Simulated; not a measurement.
# Pd (fcc type): how the settings move a single-point run

How sensitive is a single-point run of Pd (fcc type) to its settings? A reference run comes first, then two runs with altered input.

Computed with an electronic-structure code (reference: DFT, PBEsol, all-electron LAPW, scalar-relativistic, unless a step's input says otherwise).

3 further runs of the same task are left out: 2 that didn't finish, 1 set aside as unsound or not needed. Runs told in other sessions of the task aren't counted.

## Step 1: The structure to begin with

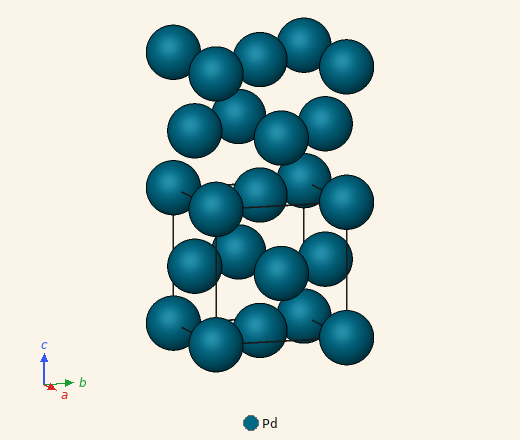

Start, viewed slightly off an axis; palladium blue. 1×1×2 cells are drawn. Atoms on the faces are drawn again on the opposite ones. The cell drawn here is the conventional one.

Coordinates:

```cif
data_structure
_symmetry_space_group_name_H-M 'P 1'
_symmetry_Int_Tables_number 1
_cell_length_a 2.6946
_cell_length_b 2.6946
_cell_length_c 2.6946
_cell_angle_alpha 60.000
_cell_angle_beta 60.000
_cell_angle_gamma 60.000
_cell_volume 13.83
loop_
_atom_site_label
_atom_site_type_symbol
_atom_site_fract_x
_atom_site_fract_y
_atom_site_fract_z
_atom_site_occupancy
Pd1 Pd 0.00000 0.00000 0.00000 1
```

## Step 2: Baseline

input.yaml

```yaml
crystal:
  lattice:
    - [0.0, 1.9053467386, 1.9053467386]
    - [1.9053467386, 0.0, 1.9053467386]
    - [1.9053467386, 1.9053467386, 0.0]
  atoms:
    - { symbol: Pd, position: [0.0, 0.0, 0.0] }
kpoints:
  mp_grid: { grid: [19, 19, 19] }
  band_path:
    path:
      - [0.0, 0.0, 0.0]
      - [0.5, 0.0, 0.5]
      - [0.625, 0.25, 0.625]
      - [0.375, 0.375, 0.75]
      - [0.0, 0.0, 0.0]
      - [0.5, 0.5, 0.5]
      - [0.5, 0.25, 0.75]
      - [0.5, 0.0, 0.5]
    npoints: 8
scf:
  occupations: { method: fermi_dirac, width: 0.05 }
hamiltonian:
  xc: pbesol
  pseudopotentials: { kind: all_electron, lapw: { basis_error: 0.001 } }
output:
  forces: true
  stress: true
  eigenvalues: true
  populations: true
  dos: { projected: true, de: 0.2, e_range: [-14, 8] }
```

Command:

```
$ dft run input.yaml --threads 1 --pin off --max-ram 2048MiB --backend cpu --events-out ev --progress --plain --runs-dir out
```

From the output:

```text
[...]
Basis set: ecut = 279.4134061449192 eV, 137 PW (Γ), exchange–correlation at level 2
[...]
k-points: 220 of 6859
[...]
SCF iter   1: F=—  HF=-137241.480635 eV  |F-HF|=—  |Δ(HF+E_count)|=         —  Δρ=5.58e-2  dr2=2.33e-1  ethr=8.28e-4  ⟨swp⟩=2.6  Hψ=25241  notcnv=0
preconditioner: auto → none  [metal: Δε(μ)=0.002 eV  Ē_g=14.259 eV  σ=0.050 eV  W_gap=0.01  n_scr=8 (ndim 8)  ℏωp=31.6 eV  f_vac=0.003  D(μ)=2.28/eV (n_scr^D=26)  sad-step TF]
[...]
SCF iter   2: F=—  HF=-137240.638481 eV  |F-HF|=—  |Δ(HF+E_count)|=   8.42e-1  Δρ=6.70e-3  dr2=6.04e-3  ethr=2.16e-5  ⟨swp⟩=2.0  Hψ=20156  notcnv=0
[...]
SCF iter   6: F=—  HF=-137240.473717 eV  |F-HF|=—  |Δ(HF+E_count)|=   5.80e-7  Δρ=3.85e-6  dr2=1.17e-9  ethr=5.87e-9  ⟨swp⟩=2.2  Hψ=11199  notcnv=0
SCF iter   7: F=-137240.473717 eV  HF=-137240.473717 eV  |F-HF|=1.46e-10  |Δ(HF+E_count)|=   3.74e-8  Δρ=7.80e-7  dr2=3.37e-11  ethr=4.18e-12  ⟨swp⟩=3.5  Hψ=12806  notcnv=0
[...]
SCF converged after 7 iterations
Free energy (F): -137240.473717 eV
[...]
E sigma→0 (E₀):  -137240.464500 eV
[...]
Fermi energy:    23.248002 eV
[...]
  P = ⅓ Tr σ = 11.9664 GPa (119.664 kbar)
[...]
```

Wall time 24 s (1 thread of Arm Neoverse V1, shared host); peak memory 0.4 GiB.

## Step 3: Changed: scf.algorithm direct_min, n_extra_bands 1

input.yaml: that of step 2 with these lines changed.

```diff
@@ -22,2 +22,4 @@
   occupations: { method: fermi_dirac, width: 0.05 }
+  algorithm: direct_min
+  n_extra_bands: 1
 hamiltonian:
@@ -30,2 +32 @@
   populations: true
-  dos: { projected: true, de: 0.2, e_range: [-14, 8] }
```

Command:

```
$ dft run input.yaml --threads 1 --pin off --max-ram 2048MiB --backend cpu --events-out ev --progress --plain --runs-dir out
```

Standard output (excerpt; [...] marks lines left out):

```text
Pd: projections on atomic orbitals take those of the free atom 1s2 2s2 2p6 3s2 3p6 3d10 4s2 4p6 4d10, of charge +0.00 (hamiltonian.pseudopotentials.projection_atoms)
LAPW: plane waves up to 8.564 Å⁻¹, error target 1.0e-3 eV per atom; small_component_spin mean_spin; Pd in spheres of 1.347 Å, 28 of its electrons in bands, Dirac shells []
scf.n_extra_bands = 1 over 14 filled bands (N_el = 28.0): the run solves 15 bands
[...]
Pseudopotentials: kind: all_electron
Pseudopotential: Pd, LAPW, valence charge 28, Koelling and Harmon's equation, gaussian nucleus
Functional definition: PBEsol
[...]
Crystal: 1 atoms, lattice volume = 13.834 Å³
Basis set: ecut = 279.4134061449192 eV, 137 PW (Γ), exchange–correlation at level 2
Bands: 15, of which v1, the nominal top of the filled ones, is band 14 counted from 1 (13 counted from 0)
Symmetry: 48 space group operations
Space group: Fm-3m (ITA 225), of the structure as read, at distance tolerance 2.4e-5 Å
k-points: 220 of 6859
[...]
SCF iter   1: F=—  HF=-137241.480597 eV  |F-HF|=—  |Δ(HF+E_count)|=         —  Δρ=5.58e-2  dr2=2.32e-1  ethr=8.26e-4  ⟨swp⟩=2.3  Hψ=21698  notcnv=0
[...]
the basis was enlarged: its passes take 260.0 KiB over the memory plan, 1 of 1 planned eigensolver slots
SCF iter   5: F=-137240.473717 eV  HF=-137240.473717 eV  |F-HF|=3.13e-8  |Δ(HF+E_count)|=   9.05e-8  Δρ=1.42e-6  dr2=1.28e-10  ethr=4.10e-11  ⟨swp⟩=4.0  Hψ=15226  notcnv=0
[...]
NSCF: frozen V_eff on 57 k-points
SCF converged after 5 iterations
Stability not checked: this state was not tested for a lower state beside it, because a direct minimisation reached the state, and no test of it is asked (direct_minimisation; see scf.lower_state_search)
Free energy (F): -137240.473717 eV
[...]
E sigma→0 (E₀):  -137240.464500 eV
Entropy (-TS):   -0.018435 eV (-18.435 meV/atom)
Fermi energy:    23.248057 eV
[...]
--- Forces (eV/Å), atoms counted from 1 ---
  atom   1  Pd    -0.00000000     0.00000000     0.00000000
[...]
--- Stress (GPa, compression-positive) ---
       11.966622      -0.000000      -0.000000
       -0.000000      11.966622      -0.000000
       -0.000000      -0.000000      11.966622
  P = ⅓ Tr σ = 11.9666 GPa (119.666 kbar)
--- Band table (eV; the first three rows and the last of 220) ---
  k-point 0: bands = ["-301.3179", "-301.3179", "-301.3179", "-301.2954", "-301.2954", "-61.0432", "-26.5094", "-26.5094", "-26.5094", "15.4641", "20.0612", "20.0612", "20.0612", "21.8744", "21.8744"]
[...]
--- Löwdin populations: 1 site ---
  site symbol       q [e]
     0     Pd     45.3652
  spilling = 0.013801 (of n_electrons = 46.000000)
```

Run time: 42 s. Hardware: 1 thread of Arm Neoverse V1, shared host; peak memory 0.51 GiB.

The changed solver and band count doesn't alter the result here (within 0.5 meV/atom).

## Step 4: Changing settings: xc revpbe

input.yaml: that of step 2 with these lines changed.

```diff
@@ -23,3 +23,3 @@
 hamiltonian:
-  xc: pbesol
+  xc: revpbe
   pseudopotentials: { kind: all_electron, lapw: { basis_error: 0.001 } }
@@ -30,2 +30 @@
   populations: true
-  dos: { projected: true, de: 0.2, e_range: [-14, 8] }
```

Command:

```
$ dft run input.yaml --threads 1 --pin off --max-ram 2048MiB --backend cpu --events-out ev --progress --plain --runs-dir out
```

Standard output (excerpt; [...] marks lines left out):

```text
Pd: projections on atomic orbitals take those of the free atom 1s2 2s2 2p6 3s2 3p6 3d10 4s2 4p6 4d10, of charge +0.00 (hamiltonian.pseudopotentials.projection_atoms)
LAPW: plane waves up to 8.566 Å⁻¹, error target 1.0e-3 eV per atom; small_component_spin mean_spin; Pd in spheres of 1.347 Å, 28 of its electrons in bands, Dirac shells []
[...]
[... 2 set-up lines as earlier in the session ...]
Functional definition: revPBE
[...]
Crystal: 1 atoms, lattice volume = 13.834 Å³
Basis set: ecut = 279.5577175166032 eV, 137 PW (Γ), exchange–correlation at level 2
Bands: 18, of which v1, the nominal top of the filled ones, is band 14 counted from 1 (13 counted from 0)
[... 2 set-up lines as earlier in the session ...]
k-points: 220 of 6859
[...]
NSCF: frozen V_eff on 57 k-points
SCF converged after 6 iterations
Free energy (F): -137312.054566 eV
[...]
E sigma→0 (E₀):  -137312.045568 eV
Entropy (-TS):   -0.017996 eV (-17.996 meV/atom)
Fermi energy:    23.473484 eV
[...]
--- Forces (eV/Å), atoms counted from 1 ---
  atom   1  Pd     0.00000000    -0.00000000    -0.00000000
[...]
--- Stress (GPa, compression-positive) ---
       26.441576      -0.000000      -0.000000
       -0.000000      26.441576       0.000000
       -0.000000       0.000000      26.441576
  P = ⅓ Tr σ = 26.4416 GPa (264.416 kbar)
--- Band table (eV; the first three rows and the last of 220) ---
  k-point 0: bands = ["-300.9838", "-300.9838", "-300.9838", "-300.9637", "-300.9637", "-60.8828", "-26.3321", "-26.3321", "-26.3321", "15.8313", "20.3148", "20.3148", "20.3148", "22.0977", "22.0977", "40.4715", "45.5485", "45.5485"]
[...]
--- Löwdin populations: 1 site ---
  site symbol       q [e]
     0     Pd     45.3831
  spilling = 0.013410 (of n_electrons = 46.000000)
```

Wall time 22 s (1 thread of Arm Neoverse V1, shared host); peak memory 0.39 GiB.

After a change of functional the difference of the totals has no physical meaning; the pressure goes from 12.0 to 26.4 GPa. At this fixed cell a higher pressure means that this functional prefers a larger volume than the reference.

## Step 5: Side by side

```csv
run,ending,energy change,pressure (GPa),gap (eV),force (eV/Å),cycles,time
reference,converged,0,12.0,0.00,0.00,7,24 s
"1: scf.algorithm direct_min, n_extra_bands 1",converged,0.0 meV/atom,12.0,0.00,0.00,5,42 s
2: xc revpbe,converged,not comparable,26.4,0.00,0.00,6,22 s
```

Times don't compare one to one where runs were asked for different outputs or read a saved state (see the inputs); cycles may leave out searches for a lower state.

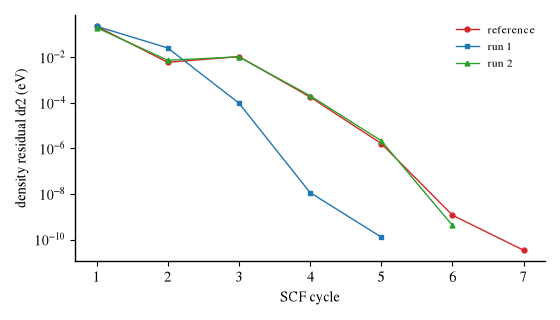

Residual by cycle in the longest SCF loop of each run; runs are numbered as in the table.

What this shows: «scf.algorithm direct_min, n_extra_bands 1» leaves the energy as it was. The pressure spans 12.0 to 26.4 GPa over the reference and the converged variants.
